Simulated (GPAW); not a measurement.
Property calculation of NClO

NClO (nitrosyl chloride), SMILES O=NCl, computed with PBE0/plane waves, RKS, scalar-relativistic datasets (GPAW 26.7.0).

The geometry comes from this level: UFF from SMILES.

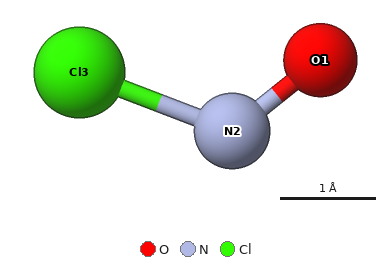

Fig. 1: The structure as given in the input (ball-and-stick view, seen on its broad side; atoms are numbered from 1 in the order of the input). Bond lengths as drawn: Cl–N 1.72 Å and N–O 1.19 Å.

**Input (run.py)**
```python
import numpy as np
from ase import Atoms
from ase.io import write
from ase.units import Debye
from gpaw import GPAW, PW
from rdkit import Chem
from rdkit.Chem import AllChem

rd = Chem.AddHs(Chem.MolFromSmiles('O=NCl'))
AllChem.EmbedMolecule(rd, randomSeed=462)
AllChem.UFFOptimizeMolecule(rd)
atoms = Atoms([a.GetSymbol() for a in rd.GetAtoms()], positions=rd.GetConformer().GetPositions())
write('start.xyz', atoms)
atoms.center(vacuum=3.5)
atoms.pbc = True

calc = GPAW(mode={'name': 'pw', 'ecut': 400}, xc='PBE0', maxiter=80, txt='-')
atoms.calc = calc

energy = atoms.get_potential_energy()
print(f'Energy: {energy:.5f} eV')
forces = atoms.get_forces()
print('Forces (eV/Ang)')
for symbol, f in zip(atoms.symbols, forces):
    print(f'{symbol:2} {f[0]:9.4f} {f[1]:9.4f} {f[2]:9.4f}')
dipole = atoms.get_dipole_moment() / Debye
print(f'Dipole: {np.linalg.norm(dipole):.3f} D')
homo, lumo = calc.get_homo_lumo()
print(f'HOMO = {homo:.3f} eV')
print(f'LUMO = {lumo:.3f} eV')
print(f'Gap: {lumo - homo:.3f} eV')
```

Run on 1 thread of Arm Neoverse V1, 24 GiB of memory available, shared host.

Launch command:
```bash
python run.py > run.log
```

**Log**
```
__  _  _
 | _ |_)|_||  |
 |__||  | ||/\| - 26.7.0

units:  Angstrom and eV
cores:  1
OpenMP: False

Versions:
  Python: 3.12.14
  ASE:    3.29.0
  Numpy:  2.5.5
  Scipy:  1.18.1
  Libxc:  7.0.0

        _gpaw.cpython-312-aarch64-linux-gnu.so

Input parameters:
  mode=PW(ecut=400),
  maxiter=80,
  xc=XC(name='PBE0')

Diagonalizing LCAO Hamiltonian
Converting LCAO to pw mode
      .----------------------.
     /|                      |
    / |                      |
   /  |                      |
  /   |                      |
 *    |                      |
 |    |                      |
 |    |     O N   Cl         |
 |    |                      |
 |    .----------------------.
 |   /                      /
 |  /                      /
 | /                      /
 |/                      /
 *----------------------*

Atoms  # Å, Bohr magnetons
|   | symbol |        x |        y |        z |    initial magnetic moments |
|---|--------|----------|----------|----------|-----------------------------|
| 0 |      O | 3.500000 | 3.500000 | 3.500000 | ( 0.0000,  0.0000,  0.0000) |
| 1 |      N | 4.427055 | 4.250268 | 3.500000 | ( 0.0000,  0.0000,  0.0000) |
| 2 |     Cl | 6.036644 | 3.631868 | 3.500000 | ( 0.0000,  0.0000,  0.0000) |

Unit cell  # Å
| periodic |        x |        y |        z |  lengths |    angles |
|----------|----------|----------|----------|----------|-----------|
|      yes | 9.536644 | 0.000000 | 0.000000 | 9.536644 | 90.000000 |
|      yes | 0.000000 | 7.750268 | 0.000000 | 7.750268 | 90.000000 |
|      yes | 0.000000 | 0.000000 | 7.000000 | 7.000000 | 90.000000 |

Number of symmetries: 2
Symmetry operations  # r_c * U_cc + t_c -> r_c
|   | kind |            matrix            |
|---|------|------------------------------|
| 0 |  E   |  1, 0, 0,  0, 1, 0,  0, 0, 1 |
| 1 |  σ   |  1, 0, 0,  0, 1, 0,  0, 0,-1 |

BZ-sampling:
  Number of BZ points: 1
  Number of IBZ points: 1

  Monkhorst-Pack size: [1, 1, 1]
  Monkhorst-Pack shift: [0, 0, 0]

K-points  # in reciprocal-cell coordinates
|   |                                coordinates |     weight |
|---|--------------------------------------------|------------|
| 0 | (  0.00000000,   0.00000000,   0.00000000) | 1.00000000 |

Plane wave coefficients: 4707
Cutoff: 400.0 eV

Spin-components: 1 (collinear spins)
Bands:           12
Projectors:      15
Spin-degeneracy: 2
Datatype:        float64

  Storage: CPU
  Wave functions: 903_744 bytes (903_744 per core)
  Projectors: 2_033_424 bytes (2_033_424 per core)

Parallelization:
  kpt:    1
  domain: 1
  band:   1

Density:
  Valence electrons: 18.0
  Components: 1
  Grid points: [45 36 35]
  Charge: 0.0  # |e|

Potential:
  Grid points: [45 36 35]

species:
  O:
    name:    Oxygen
    Z:       8.0
    valence: 6
    core:    2
    charge:  0.0  # [|e|]
    file:    O.PBE.gz
    compensation charges:
      type: gauss
      rc: 0.21  # [Å]
      lmax: 2
    cutoffs:
      filter: 1.17  # [Å]
      core: 0.83  # [Å]
    projectors
    | kind |    occ | energy [eV] | rcut [Å] |
    |------|--------|-------------|----------|
    |   2s |  2.000 |     -23.961 |    0.688 |
    |   2p |  4.000 |      -9.029 |    0.598 |
    |    s |        |       3.251 |    0.688 |
    |    p |        |      18.182 |    0.598 |
    |    d |        |       0.000 |    0.619 |

    Using partial waves for O as LCAO basis

  N:
    name:    Nitrogen
    Z:       7.0
    valence: 5
    core:    2
    charge:  0.0  # [|e|]
    file:    N.PBE.gz
    compensation charges:
      type: gauss
      rc: 0.18  # [Å]
      lmax: 2
    cutoffs:
      filter: 1.11  # [Å]
      core: 0.96  # [Å]
    projectors
    | kind |    occ | energy [eV] | rcut [Å] |
    |------|--------|-------------|----------|
    |   2s |  2.000 |     -18.583 |    0.603 |
    |   2p |  3.000 |      -7.089 |    0.529 |
    |    s |        |       8.629 |    0.603 |
    |    p |        |      20.123 |    0.529 |
    |    d |        |       0.000 |    0.577 |

    Using partial waves for N as LCAO basis

  Cl:
    name:    Chlorine
    Z:       17.0
    valence: 7
    core:    10
    charge:  0.0  # [|e|]
    file:    Cl.PBE.gz
    compensation charges:
      type: gauss
      rc: 0.25  # [Å]
      lmax: 2
    cutoffs:
      filter: 1.40  # [Å]
      core: 1.49  # [Å]
    projectors
    | kind |    occ | energy [eV] | rcut [Å] |
    |------|--------|-------------|----------|
    |   3s |  2.000 |     -20.689 |    0.794 |
    |   3p |  5.000 |      -8.594 |    0.794 |
    |    s |        |       6.523 |    0.794 |
    |    p |        |      18.617 |    0.794 |
    |    d |        |       0.000 |    0.794 |

    Using partial waves for Cl as LCAO basis

Reference energy: -16077.523201  # eV

eigensolver:
  PPCG
  Converge bands: occupied
  niter=2

density mixing:
  MSR1-Mixer
  Pratt-step length: 0.05
  Maximum mixing coefficient: 0.75
  Old densities: 10
  SVD Regularization: 0.005
  Good broyden scale: 1.0
  Trust region scale: 1.0
  Backstep threshold: 4.0
  History deletion threshold: 6.0
  Fourier metric: weight=20.0, sigma=0.015

occupation numbers:
  Fermi-Dirac:
    width: 0.1000  # eV

poisson solver:
  ecut: 3200.0  # eV

xc functional:
  name: HYB_GGA_XC_PBEH with 2 nearest neighbor stencil

Initialization done in: 0.562 s

convergence criteria:
- Maximum [total energy] change in last 3 cyles: 0.0005 eV / valence electron
- Maximum integral of absolute [dens]ity change: 0.0001 electrons / valence electron
- Maximum integral of absolute [eigenst]ate change: 4e-08 eV^2 / valence electron
maximum number of iterations: 80

IBZ(<points: 1, symmetries: 2>)
Occupied bands: 9
Transforming wave functions from IBZ to BZ: 0.002 seconds
Distributing wave functions and iFFT-ing to real space: 0.013 seconds
SCF iterations
|iter     |     time |      energy | eigst |  dens |
|---------|----------|-------------|-------|-------|
|iter:   1| 00:00:02 | -300.813700 | +0.44 |       |
|iter:   2| 00:00:04 |  -12.047018 | -0.56 | -0.83 |
|iter:   3| 00:00:05 |  -11.833957 | -1.31 | -0.98 |
|iter:   4| 00:00:07 |  -11.679253 | -1.55 | -1.13 |
|iter:   5| 00:00:08 |  -11.616928 | -1.81 | -1.42 |
|iter:   6| 00:00:10 |  -11.622434 | -3.07 | -2.15 |
|iter:   7| 00:00:11 |  -11.622126c| -3.30 | -2.31 |
|iter:   8| 00:00:13 |  -11.621238c| -4.07 | -2.45 |
|iter:   9| 00:00:14 |  -11.621317c| -4.13 | -2.79 |
|iter:  10| 00:00:16 |  -11.621184c| -4.87 | -2.95 |
|iter:  11| 00:00:17 |  -11.621163c| -5.24 | -3.07 |
|iter:  12| 00:00:19 |  -11.621147c| -5.19 | -3.17 |
|iter:  13| 00:00:20 |  -11.621137c| -5.86 | -3.45 |
|iter:  14| 00:00:22 |  -11.621133c| -6.37 | -3.75 |
|iter:  15| 00:00:23 |  -11.621135c| -6.77 | -4.29c|
|iter:  16| 00:00:25 |  -11.621135c| -8.11c| -4.50c|

Converged in 16 steps
SCF loop duration: 23.773 s (1.486 s/step)
Energy contributions relative to reference atoms: (reference = -16077.523201)

Energy contributions:
  Kinetic:          -3.744494
  Coulomb:           4.669995
  Zero:             -0.171454
  External:          0.000000
  Xc:              274.849114
  Entropy:          -0.000000
  Spinorbit:         0.000000
  Hybrid_Xc_Cc:      -225.550020
  Hybrid_Xc_Vc:        -7.951632
  Hybrid_Xc_Vv:       -53.722644
  ----------------------------
  Free energy:     -11.621135
  Extrapolated:    -11.621135

dipole moment: (0.029099, 0.012254, 0.000005)  # |e|*Ang

Fermi level: -5.156
Eigenvalues  # (at kpt = [0.000, 0.000, 0.000])
| band index |      eig [eV] | occ [0-2] |
|------------|---------------|-----------|
|          0 |       -34.026 |     2.000 |
|          1 |       -24.741 |     2.000 |
|          2 |       -18.825 |     2.000 |
|          3 |       -14.748 |     2.000 |
|          4 |       -13.854 |     2.000 |
|          5 |       -13.684 |     2.000 |
|          6 |        -9.339 |     2.000 |
|          7 |        -9.048 |     2.000 |
|          8 |        -7.529 |     2.000 |
|          9 |        -2.651 |     0.000 |
|         10 |        -0.309 |     0.000 |
|         11 |         0.196 |     0.000 |

Gap: 4.879 eV
Transition (v -> c):
  (s=0, k=0, n=8, [0.00, 0.00, 0.00]) -> (s=0, k=0, n=9, [0.00, 0.00, 0.00])
No difference between direct/indirect transitions
Energy: -11.62114 eV

Forces  # eV/Ang
|        x |        y |       z |
|----------|----------|---------|
|  1.43334 | -0.00833 | 0.00000 |  # O    0
| -3.08309 |  1.31964 | 0.00000 |  # N    1
|  1.67783 | -1.30157 | 0.00000 |  # Cl   2

Force computation time: 0.316  # s
Forces (eV/Ang)
O     1.4333   -0.0083    0.0000
N    -3.0831    1.3196    0.0000
Cl    1.6778   -1.3016    0.0000
Dipole: 0.152 D
HOMO = -7.529 eV
LUMO = -2.651 eV
Gap: 4.879 eV
```

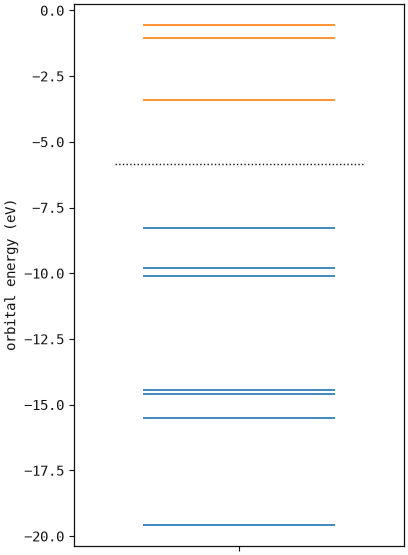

Fig. 2: Orbital energies near the frontier; the dotted line parts filled from empty levels, and levels within 0.02 eV of each other stand side by side. Highest filled −8.28 eV, lowest empty −3.40 eV, 4.88 eV apart.

**Key numbers**

```csv
quantity,value
outcome,converged
energy relative to the program's reference atoms,−11.6211 eV
largest force,3.354 eV/Å
HOMO,−8.28 eV
LUMO,−3.40 eV
dipole moment,0.15 D
wall time,26 s
peak memory,0.27 GiB
```
